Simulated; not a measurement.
# ScGa2N3: one candidate of a structure search, part 2 of 4

The task: take a trial cell of ScGa2N3 to zero force and stress.

DFT PBE, scalar-relativistic, plane waves, PAW. The steps go on from the part before.

## 4. Coarse relaxation

The input, input.yaml:

```yaml
crystal:
  lattice:
    - [3.44069853, 0.0, 0.0]
    - [-1.72034927, 2.97973234, 0.0]
    - [0.0, 0.0, 8.42795577]
  atoms:
    - { symbol: Sc, position: [0.0, 0.0, 0.5] }
    - { symbol: Ga, position: [0.66666667, 0.33333333, 0.83333333] }
    - { symbol: Ga, position: [0.33333333, 0.66666667, 0.16666667] }
    - { symbol: "N", position: [0.33333333, 0.66666667, 0.66666667] }
    - { symbol: "N", position: [0.66666667, 0.33333333, 0.33333333] }
    - { symbol: "N", position: [0.0, 0.0, 0.0] }
basis:
  ecutwfc: 420
kpoints:
  mp_grid: { grid: [6, 6, 2] }
hamiltonian:
  xc: pbe
scf:
  occupations: { method: gaussian, width: 0.1 }
  lower_state_search: "off"
output:
  forces: true
  stress: true
  eigenvalues: true
relax:
  adjacent_minimum: "off"
  f_tol: 0.04
  max_steps: 70
  cell: { stress_tol: 0.4 }
```

Run with:

```console
$ dft run input.yaml --threads 1 --pin off --max-ram 2560MiB --backend cpu --events-out ev --progress --plain --runs-dir out
```

Output:

```text
Warning: RAYON_NUM_THREADS=1 ignored (pool sized by the plan → 1); use --threads N
Engine: dft, aarch64-unknown-linux-gnu
Pseudopotentials: kind: paw
Pseudopotential: Sc, paw, valence charge 11, recommended cutoff 420 eV (normal), Sc.paw
Pseudopotential: Ga, paw, valence charge 13, recommended cutoff 420 eV (normal), Ga.paw
Pseudopotential: N, paw, valence charge 5, recommended cutoff 420 eV (normal), N.paw
Functional definition: PBE
  parameter kappa = 0.804
  parameter beta = 0.06672455060314922
  exchange = pbe_x(kappa = kappa, mu = beta*pi^2/3)
  correlation = pbe_c(beta = beta)
Crystal: 6 atoms, lattice volume = 86.406 Å³
Basis set: ecut = 420 eV, 1661 PW (Γ), exchange–correlation on 48×48×120 points (8 copies of the dense FFT grid, shifted against one another)
Bands: 32, of which v1, the nominal top of the filled ones, is band 26 counted from 1 (25 counted from 0)
Symmetry: 12 space group operations
Space group: P-3m1 (ITA 164), of the structure as read, at distance tolerance 4.4e-5 Å
k-points: 14 of 72
Non-local potential: Sc, projectors of the file, l = 0: 3, l = 1: 2, l = 2: 3, l = 3: 1
Non-local potential: Ga, projectors of the file, l = 0: 2, l = 1: 2, l = 2: 3, l = 3: 1
Non-local potential: N, projectors of the file, l = 0: 2, l = 1: 2, l = 2: 1
PAW form: soft (Blöchl's): semilocal exchange-correlation on the pseudo side does not see the compensation charge
PAW one-centre angular grid: Sc, 590 points (default); XC on 64 Gauss nodes
PAW one-centre angular grid: Ga, 590 points (default); XC on 64 Gauss nodes
PAW one-centre angular grid: N, 110 points (default); XC on 64 Gauss nodes
Initial density: superposition of atomic densities (neutral atoms: chi_scale 0, normalization atom), corrected by the library's trained network
Initial wavefunctions: pseudopotential atomic-orbital guess
Functional: x = pbe(κ = 0.804, μ = 0.2195149727645171), c = pbe(β = 0.06672455060314922)
SCF iter   1: F=—  HF=-10854.135701 eV  |F-HF|=—  |Δ(HF+E_count)|=         —  Δρ=4.22e-3  dr2=5.13e-2  ethr=1.77e-3  ⟨swp⟩=4.5  Hψ=1819  notcnv=0
preconditioner: auto → Resta (q_TF=auto, 2.507 Å⁻¹)  ε∞=4.9  [insulator: Δε(μ)=0.135 eV  Ē_g=14.322 eV  σ=0.100 eV  W_gap=0.66  n_scr=24 (ndim 8)  ℏωp=28.2 eV  f_vac=0.000  D(μ)=1.30/eV (n_scr^D=4)  ε∞_Penn≈4.9]
SCF iter   2: F=—  HF=-10854.131975 eV  |F-HF|=—  |Δ(HF+E_count)|=   3.73e-3  Δρ=1.64e-3  dr2=9.28e-3  ethr=9.87e-5  ⟨swp⟩=1.0  Hψ=560  notcnv=0  defer=1
SCF iter   3: F=—  HF=-10854.131203 eV  |F-HF|=—  |Δ(HF+E_count)|=   7.73e-4  Δρ=3.61e-4  dr2=2.47e-4  ethr=1.78e-5  ⟨swp⟩=1.9  Hψ=459  notcnv=0  defer=1
SCF iter   4: F=—  HF=-10854.131177 eV  |F-HF|=—  |Δ(HF+E_count)|=   2.54e-5  Δρ=1.14e-4  dr2=1.23e-5  ethr=4.75e-7  ⟨swp⟩=2.0  Hψ=731  notcnv=0  defer=1
SCF iter   5: F=—  HF=-10854.131175 eV  |F-HF|=—  |Δ(HF+E_count)|=   2.32e-6  Δρ=5.34e-5  dr2=2.36e-6  ethr=2.36e-8  ⟨swp⟩=2.0  Hψ=695  notcnv=0  defer=1
SCF iter   6: F=—  HF=-10854.131174 eV  |F-HF|=—  |Δ(HF+E_count)|=   6.42e-7  Δρ=1.56e-5  dr2=1.92e-7  ethr=4.53e-9  ⟨swp⟩=2.0  Hψ=737  notcnv=0  defer=1
SCF iter   7: F=-10854.131174 eV  HF=-10854.131174 eV  |F-HF|=2.75e-9  |Δ(HF+E_count)|=   1.13e-7  Δρ=4.32e-6  dr2=2.08e-8  ethr=1.92e-10  ⟨swp⟩=7.8  Hψ=1552  notcnv=0
SCF 1 converged in 7 iterations: F = -10854.131174 eV  dr2 = 2.08e-8
relax step   1: F+E_penalty+E_count = -10854.13117433 eV  Δ(F+E_penalty+E_count) = +0.000e0 eV  max|allowed force component| = 1.008e-1 eV/Å  Δτ_max = 0.0000 Å  P = -30.674 GPa  Ω = 86.406 Å³  (7 SCF iters, dr2 threshold 1.00e-7 eV, accepted)
Crystal: 6 atoms, lattice volume = 75.373 Å³
Basis set: ecut = 420 eV, 1515 PW (Γ), exchange–correlation on 48×48×120 points (8 copies of the dense FFT grid, shifted against one another)
Initial density: handed on by an earlier stage of this run
Initial wavefunctions: those handed on with the density
iter 1 solved again at ethr=1.11e-3 eV; its pass at ethr=3.10e-3 eV (dr2=5.78e-1 eV) is discarded
SCF iter   1: F=—  HF=-10856.240861 eV  |F-HF|=—  |Δ(HF+E_count)|=         —  Δρ=1.90e-2  dr2=5.80e-1  ethr=1.11e-3  ⟨swp⟩=1.0  Hψ=2341  notcnv=0
preconditioner: auto → Resta (q_TF=auto, 2.565 Å⁻¹)  ε∞=5.2  [insulator: Δε(μ)=0.704 eV  Ē_g=14.823 eV  σ=0.100 eV  W_gap=1.00  n_scr=24 (ndim 8)  ℏωp=30.2 eV  f_vac=0.000  D(μ)=0.00/eV (n_scr^D=0)  ε∞_Penn≈5.2]
SCF iter   2: F=—  HF=-10856.138009 eV  |F-HF|=—  |Δ(HF+E_count)|=   1.03e-1  Δρ=7.59e-3  dr2=1.19e-1  ethr=1.11e-3  ⟨swp⟩=2.0  Hψ=598  notcnv=0
SCF iter   3: F=—  HF=-10856.115257 eV  |F-HF|=—  |Δ(HF+E_count)|=   2.28e-2  Δρ=1.67e-3  dr2=2.15e-3  ethr=2.29e-4  ⟨swp⟩=2.0  Hψ=635  notcnv=0
SCF iter   4: F=—  HF=-10856.115299 eV  |F-HF|=—  |Δ(HF+E_count)|=   4.23e-5  Δρ=4.59e-4  dr2=1.39e-4  ethr=4.13e-6  ⟨swp⟩=2.5  Hψ=831  notcnv=0  defer=1
SCF iter   5: F=—  HF=-10856.115353 eV  |F-HF|=—  |Δ(HF+E_count)|=   5.37e-5  Δρ=2.41e-4  dr2=2.77e-5  ethr=2.67e-7  ⟨swp⟩=2.0  Hψ=742  notcnv=0  defer=1
SCF iter   6: F=—  HF=-10856.115322 eV  |F-HF|=—  |Δ(HF+E_count)|=   3.09e-5  Δρ=4.78e-5  dr2=1.26e-6  ethr=5.32e-8  ⟨swp⟩=2.0  Hψ=702  notcnv=0  defer=1
SCF iter   7: F=-10856.115323 eV  HF=-10856.115323 eV  |F-HF|=2.46e-8  |Δ(HF+E_count)|=   1.00e-6  Δρ=1.02e-5  dr2=7.98e-8  ethr=1.15e-9  ⟨swp⟩=8.0  Hψ=1836  notcnv=0
SCF 2 converged in 7 iterations: F = -10856.115323 eV  dr2 = 7.98e-8
relax step   2: F+E_penalty+E_count = -10856.11532270 eV  Δ(F+E_penalty+E_count) = -1.984e0 eV  max|allowed force component| = 3.706e-1 eV/Å  Δτ_max = 0.0062 Å  P = -24.636 GPa  Ω = 75.373 Å³  energy of the carried Pulay correction = +2.354e-2 eV  (7 SCF iters, dr2 threshold 6.00e-7 eV, accepted)
Crystal: 6 atoms, lattice volume = 65.234 Å³
Basis set: ecut = 420 eV, 1261 PW (Γ), exchange–correlation on 48×48×120 points (8 copies of the dense FFT grid, shifted against one another)
iter 1 solved again at ethr=9.61e-4 eV; its pass at ethr=3.10e-3 eV (dr2=5.00e-1 eV) is discarded
SCF iter   1: F=—  HF=-10857.435665 eV  |F-HF|=—  |Δ(HF+E_count)|=         —  Δρ=2.24e-2  dr2=5.01e-1  ethr=9.61e-4  ⟨swp⟩=1.0  Hψ=2470  notcnv=0
preconditioner: auto → Resta (q_TF=auto, 2.627 Å⁻¹)  ε∞=5.4  [insulator: Δε(μ)=1.301 eV  Ē_g=15.527 eV  σ=0.100 eV  W_gap=1.00  n_scr=24 (ndim 8)  ℏωp=32.5 eV  f_vac=0.000  D(μ)=0.00/eV (n_scr^D=0)  ε∞_Penn≈5.4]
SCF iter   2: F=—  HF=-10857.329656 eV  |F-HF|=—  |Δ(HF+E_count)|=   1.06e-1  Δρ=8.50e-3  dr2=1.02e-1  ethr=9.61e-4  ⟨swp⟩=2.1  Hψ=643  notcnv=0
SCF iter   3: F=—  HF=-10857.307883 eV  |F-HF|=—  |Δ(HF+E_count)|=   2.18e-2  Δρ=2.11e-3  dr2=3.57e-3  ethr=1.96e-4  ⟨swp⟩=2.0  Hψ=653  notcnv=0  defer=1
SCF iter   4: F=—  HF=-10857.307784 eV  |F-HF|=—  |Δ(HF+E_count)|=   9.94e-5  Δρ=6.30e-4  dr2=1.94e-4  ethr=6.86e-6  ⟨swp⟩=2.0  Hψ=740  notcnv=0  defer=3
SCF iter   5: F=—  HF=-10857.307681 eV  |F-HF|=—  |Δ(HF+E_count)|=   1.03e-4  Δρ=2.58e-4  dr2=4.02e-5  ethr=3.73e-7  ⟨swp⟩=2.0  Hψ=745  notcnv=0  defer=3
SCF iter   6: F=—  HF=-10857.307683 eV  |F-HF|=—  |Δ(HF+E_count)|=   2.12e-6  Δρ=6.13e-5  dr2=2.94e-6  ethr=7.73e-8  ⟨swp⟩=2.0  Hψ=714  notcnv=0  defer=3
SCF iter   7: F=-10857.307684 eV  HF=-10857.307684 eV  |F-HF|=2.96e-9  |Δ(HF+E_count)|=   7.14e-7  Δρ=1.17e-5  dr2=9.43e-8  ethr=1.15e-9  ⟨swp⟩=7.7  Hψ=2040  notcnv=0
SCF 3 converged in 7 iterations: F = -10857.307684 eV  dr2 = 9.43e-8
relax step   3: F+E_penalty+E_count = -10857.30768364 eV  Δ(F+E_penalty+E_count) = -1.192e0 eV  max|allowed force component| = 1.940e-1 eV/Å  Δτ_max = 0.0508 Å  P = -8.798 GPa  Ω = 65.234 Å³  energy of the carried Pulay correction = +4.821e-2 eV  (7 SCF iters, dr2 threshold 6.00e-7 eV, accepted)
[... 12 lines left out ...]
relax step   4: F+E_penalty+E_count = -10857.40986685 eV  Δ(F+E_penalty+E_count) = -1.022e-1 eV  max|allowed force component| = 8.910e-2 eV/Å  Δτ_max = 0.0241 Å  P = +1.842 GPa  Ω = 61.504 Å³  energy of the carried Pulay correction = +5.814e-2 eV  (7 SCF iters, dr2 threshold 6.00e-7 eV, accepted)
[... 10 lines left out ...]
relax step   5: F+E_penalty+E_count = -10857.41192924 eV  Δ(F+E_penalty+E_count) = -2.062e-3 eV  max|allowed force component| = 8.612e-2 eV/Å  Δτ_max = 0.0094 Å  P = +0.075 GPa  Ω = 62.050 Å³  energy of the carried Pulay correction = +5.666e-2 eV  (6 SCF iters, dr2 threshold 6.00e-7 eV, accepted)
[... 9 lines left out ...]
relax step   6: F+E_penalty+E_count = -10857.41212597 eV  Δ(F+E_penalty+E_count) = -1.967e-4 eV  max|allowed force component| = 1.394e-2 eV/Å  Δτ_max = 0.0046 Å  P = -0.051 GPa  Ω = 62.084 Å³  energy of the carried Pulay correction = +5.656e-2 eV  (5 SCF iters, dr2 threshold 4.63e-7 eV, accepted)
[... 11 lines left out ...]
relax step   7: F+E_penalty+E_count = -10857.39206429 eV  Δ(F+E_penalty+E_count) = +2.006e-2 eV  max|allowed force component| = 1.436e-2 eV/Å  Δτ_max = 0.0000 Å  P = -0.437 GPa  Ω = 62.084 Å³  stress off target by 4.64e-1 GPa  SCF on the basis re-selected at this cell (its energy is not comparable with the rows above)  (6 SCF iters)
[... 9 lines left out ...]
relax step   8: F+E_penalty+E_count = -10857.39269748 eV  Δ(F+E_penalty+E_count) = -6.332e-4 eV  max|allowed force component| = 3.181e-4 eV/Å  Δτ_max = 0.0006 Å  P = +0.005 GPa  Ω = 61.951 Å³  energy of the carried Pulay correction = +4.449e-4 eV  (4 SCF iters, dr2 threshold 5.37e-7 eV, accepted)
iter 1 solved again at ethr=7.90e-9 eV; its pass at ethr=3.10e-3 eV (dr2=4.11e-6 eV) is discarded
SCF iter   1: F=—  HF=-10857.392444 eV  |F-HF|=—  |Δ(HF+E_count)|=         —  Δρ=2.43e-5  dr2=1.80e-7  ethr=7.90e-9  ⟨swp⟩=3.1  Hψ=3032  notcnv=0
preconditioner: auto → Resta (q_TF=auto, 2.650 Å⁻¹)  ε∞=5.4  [insulator: Δε(μ)=1.450 eV  Ē_g=15.964 eV  σ=0.100 eV  W_gap=1.00  n_scr=24 (ndim 8)  ℏωp=33.4 eV  f_vac=0.000  D(μ)=0.00/eV (n_scr^D=0)  ε∞_Penn≈5.4]
SCF iter   2: F=—  HF=-10857.392435 eV  |F-HF|=—  |Δ(HF+E_count)|=   9.54e-6  Δρ=1.40e-5  dr2=7.49e-8  ethr=3.46e-10  ⟨swp⟩=3.0  Hψ=819  notcnv=0
SCF iter   3: F=—  HF=-10857.392435 eV  |F-HF|=—  |Δ(HF+E_count)|=   4.35e-8  Δρ=5.67e-6  dr2=1.51e-8  ethr=1.44e-10  ⟨swp⟩=2.0  Hψ=713  notcnv=0
SCF iter   4: F=-10857.392435 eV  HF=-10857.392435 eV  |F-HF|=3.67e-10  |Δ(HF+E_count)|=   1.68e-9  Δρ=1.14e-6  dr2=4.62e-10  ethr=7.38e-12  ⟨swp⟩=3.4  Hψ=1743  notcnv=0
SCF 9 converged in 4 iterations: F = -10857.392435 eV  dr2 = 4.62e-10
relax step   9: F+E_penalty+E_count = -10857.39243493 eV  Δ(F+E_penalty+E_count) = +2.625e-4 eV  max|allowed force component| = 3.512e-4 eV/Å  Δτ_max = 0.0000 Å  P = -0.002 GPa  Ω = 61.951 Å³  stress off target by 3.55e-3 GPa  SCF on the basis re-selected at this cell (its energy is not comparable with the rows above)  (4 SCF iters)
basis re-selected at this cell: Δ(F+E_penalty+E_count) = +2.625e-4 eV, ΔP = -0.006 GPa vs the last step (what re-selecting the basis moved, of the pressure what is left beyond the Pulay correction that the steps carried, after the strain that the cell walked since its last selection, with what the two solves' SCF thresholds leave and, on support functions, any second-order correction that the steps lacked; it is no measure of the basis error at this ecutwfc). This SCF's stress stands 3.55e-3 GPa from its target on what of the cell is left free (relax.cell.stress_tol is 4.00e-1 GPa) and its largest allowed force component is 3.51e-4 eV/Å (relax.f_tol is 4.00e-2 eV/Å): within both
SCF converged after 4 iterations
Free energy (F): -10857.392435 eV
Harris-Foulkes:  -10857.392435 eV  (|F-HF|=3.67e-10)
Internal energy: -10857.392435 eV  (E = F + TS)
E sigma→0 (E₀):  -10857.392435 eV
Fermi energy:    13.141430 eV
--- Per-component energies (eV) ---
  E_band       = -22.530756
  E_kinetic    = 888.298093
  E_local      = -4280.401875  (includes V_loc(G=0)·N_el)
  E_nonlocal   = 1078.912612
  E_hartree    = 1893.556557
  E_xc         = -423.054193
  E_vxc        = -475.724523  (∫ρ·V_xc dr)
  E_paw        = -5329.260813  (= ΣΔE_a)
  E_vpaw       = -1020.727700  (= ΣTr[D̂ρ^β])
  E_aug_tail   = -0.000015  (compensation charges beyond the density's cutoff)
  E_ewald      = -4685.442800
  E_smearing   = -0.000000  (= −TS)
  E_closure    = 0.000000  (closes the sum)
  Σ components = -10857.392435   (vs F -10857.392435, Δ=0.00e0)
--- Forces (eV/Å), atoms counted from 1 ---
  atom   1  Sc     0.00000000     0.00000000     0.00000000
  atom   2  Ga     0.00000000    -0.00000000    -0.00019866
  atom   3  Ga     0.00000000     0.00000000     0.00019866
  atom   4  N      0.00000000     0.00000000     0.00035120
  atom   5  N     -0.00000000    -0.00000000    -0.00035120
  atom   6  N      0.00000000     0.00000000     0.00000000
  max |Σ_I F_I| component: 7.52e-17 eV/Å
--- Stress (GPa, compression-positive) ---
       -0.003549      -0.000000      -0.000000
       -0.000000      -0.003549      -0.000000
       -0.000000      -0.000000       0.002243
  P = ⅓ Tr σ = -0.0016 GPa (-0.016 kbar)
--- Band table (eV; the first three rows and the last of 14) ---
  k-point 0: bands = ["-35.7714", "-14.5854", "-14.1578", "-14.1578", "-3.5514", "-1.8358", "-1.5326", "-1.5326", "-1.4816", "-1.4468", "-1.4468", "-1.4035", "-1.4035", "-1.3179", "-1.3179", "-1.3134", "-1.2775", "6.7958", "7.7257", "10.6079", "10.6079", "12.1114", "12.1114", "12.3359", "12.3359", "12.4203", "14.6180", "15.9513", "15.9513", "16.1974", "17.9682", "17.9739"]
  k-point 1: bands = ["-35.7714", "-14.5855", "-14.1578", "-14.1578", "-3.3273", "-2.4820", "-1.5338", "-1.5338", "-1.5111", "-1.4659", "-1.4456", "-1.4456", "-1.4024", "-1.4024", "-1.3190", "-1.3190", "-0.5600", "5.8028", "9.8657", "10.4821", "10.6130", "10.6130", "12.1743", "12.1743", "12.2498", "12.2498", "15.9689", "15.9689", "16.0348", "16.1078", "17.4093", "17.5747"]
  k-point 2: bands = ["-35.7500", "-14.5426", "-14.3238", "-14.1912", "-3.1388", "-2.0256", "-1.8449", "-1.5106", "-1.4980", "-1.4618", "-1.4436", "-1.4177", "-1.4012", "-1.3889", "-1.3124", "-0.9366", "-0.4319", "6.6814", "7.9811", "10.0342", "10.3933", "10.4946", "10.5955", "11.6607", "12.0388", "12.3419", "15.5185", "15.7932", "16.4684", "16.8507", "17.2974", "18.3583"]
  k-point 13: bands = ["-35.6742", "-14.5940", "-14.5940", "-14.3900", "-2.4166", "-2.0737", "-2.0737", "-1.4638", "-1.4638", "-1.4399", "-1.4190", "-1.3790", "-1.3076", "-1.3076", "0.3442", "0.3442", "0.6746", "6.1812", "6.1812", "7.6461", "8.1917", "8.1917", "9.9047", "10.3450", "10.3450", "11.5058", "16.3068", "16.3068", "16.8370", "16.9950", "16.9950", "20.0432"]
--- Relaxed structure (7 steps of the walk, 7 accepted, 2 SCFs on fresh bases) ---
  F+E_penalty+E_count = -10857.39243493 eV   max|allowed force component| = 3.512e-4 eV/Å   (the final SCF, on the basis selected at the relaxed cell)
  cell:  # Å, volume = 61.9510 Å³
    - [3.0984965702460023, 2.5996434010064213e-9, 9.99264535865289e-34]
    - [-1.5492482873743585, 2.683376742072171, 1.0613966219766725e-34]
    - [2.447688230626528e-33, 1.7133817614385696e-33, 7.45101965711854]
  atoms:
    - { symbol: Sc, position: [-1.747766712888058e-33, -1.4928734145207463e-33, 0.5] }
    - { symbol: Ga, position: [0.6666666666666666, 0.33333333333333337, 0.8350387311270123] }
    - { symbol: Ga, position: [0.33333333333333337, 0.6666666666666667, 0.1649612688729875] }
    - { symbol: N, position: [0.33333333333333337, 0.6666666666666667, 0.6741823021095935] }
    - { symbol: N, position: [0.6666666666666666, 0.33333333333333337, 0.32581769789040665] }
    - { symbol: N, position: [-1.757095874416548e-33, -1.4928734145117084e-33, 3.2944368572595385e-83] }
```

Run time: 20 s. Hardware: 1 thread of Arm Neoverse V2, shared host; peak memory 0.36 GiB.

The steps of the relaxation:

| step | E - E(step 1) (eV/cell) | largest force component (eV/Å) | pressure (GPa) | volume (Å³) |
| --- | --- | --- | --- | --- |
| 1 | 0.0000 | 0.1008 | -30.67 | 86.41 |
| 2 | -1.9841 | 0.3706 | -24.64 | 75.37 |
| 3 | -3.1765 | 0.1940 | -8.80 | 65.23 |
| 4 | -3.2787 | 0.0891 | 1.84 | 61.50 |
| 5 | -3.2808 | 0.0861 | 0.07 | 62.05 |
| 6 | -3.2810 | 0.0139 | -0.05 | 62.08 |
| 7 | -3.2609 | 0.0144 | -0.44 | 62.08 |
| 8 | -3.2615 | 0.0003 | 0.00 | 61.95 |
| 9 | -3.2613 | 0.0004 | 0.00 | 61.95 |

Step 1 is the start. Steps 7, 9 each repeat the geometry before them on a plane-wave basis chosen anew, so the energy can jump there without any move.

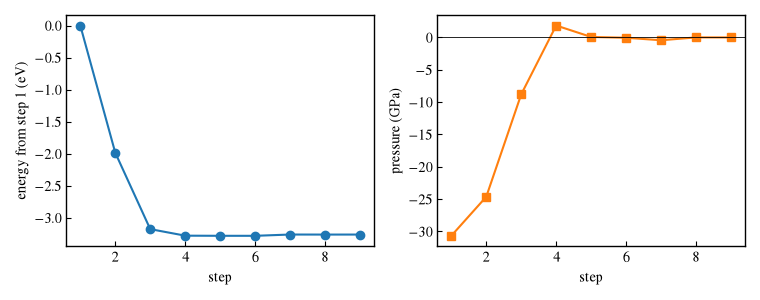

Energy and pressure along the relaxation.

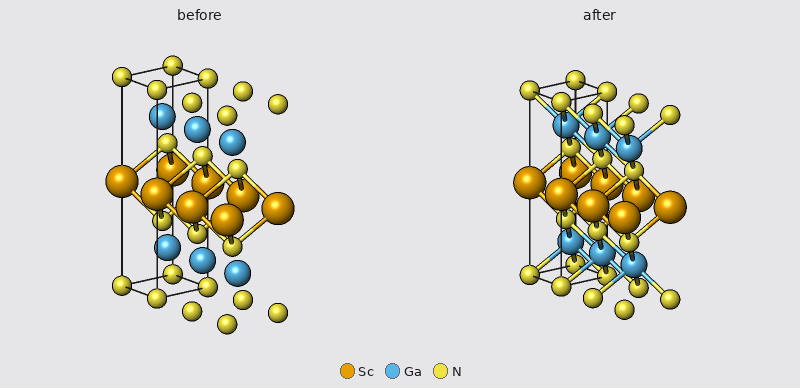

The structure before (left) and after (right) the relaxation, drawn at the same scale.

|  | before | after | change |
| --- | --- | --- | --- |
| a (Å) | 3.441 | 3.098 | -9.9 % |
| b (Å) | 3.441 | 3.098 | -9.9 % |
| c (Å) | 8.428 | 7.451 | -11.6 % |
| volume (Å³/atom) | 14.40 | 10.33 | -28.3 % |
| shortest distance (Å) | 2.433 | 2.153 | -11.5 % |
| space group (0.01 Å) | P-3m1 | P-3m1 | same |

The run keeps the 12 symmetry operations of the start, so it could not have lowered the symmetry.

(Continued in part 3 of 4.)
